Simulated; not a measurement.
```yaml
crystal:
  periodic: [false, false, false]
  atoms:
    - {symbol: Cl, position_ang: [0.686468, 0.521455, -4.377121]}
    - {symbol: Cl, position_ang: [1.167822, 0.504043, -2.433434]}
    - {symbol: O, position_ang: [-0.669287, -1.831467, 0.014542]}
    - {symbol: Hf, position_ang: [-0.222446, -0.115724, 0.773570]}
    - {symbol: O, position_ang: [1.560980, 0.416592, 0.149209]}
    - {symbol: O, position_ang: [-1.505852, 1.218973, 0.234037]}
    - {symbol: O, position_ang: [-0.203333, -0.245667, 2.698744]}
    - {symbol: H, position_ang: [-0.823831, -2.457932, -0.684327]}
    - {symbol: H, position_ang: [2.449851, 0.637279, 0.414436]}
    - {symbol: H, position_ang: [-1.922729, 1.840907, -0.352459]}
    - {symbol: H, position_ang: [-0.517746, -0.488558, 3.562903]}
basis:
  gaussian: {orbitals: "def2-TZVPPD.json"}
hamiltonian: {xc: {name: wB97X-V}}
```

Work out the structure from the coordinates.

It has 11 atoms: 2 chlorine, 4 hydrogen, 1 hafnium and 4 oxygen (Cl₂H₄HfO₄). SMILES: `ClCl.[OH][Hf]([OH])([OH])[OH]`. Judged by distances it falls into 2 fragments: Cl2, H4HfO4. Coordination: 4 O bent; 1 Hf tetrahedral.

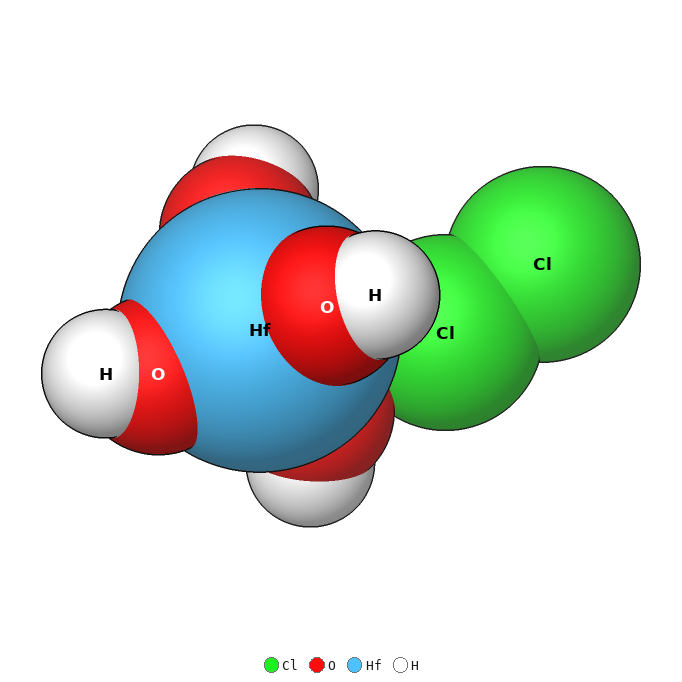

Source: calculation with the program.

Time and hardware: the wB97X-V/def2-TZVPPD run behind this (11 atoms in its input) needed 3.2 s of wall time on one NVIDIA H100 GPU, with 3 threads (processor not recorded). The GPU was shared with other jobs. The program was a development build.
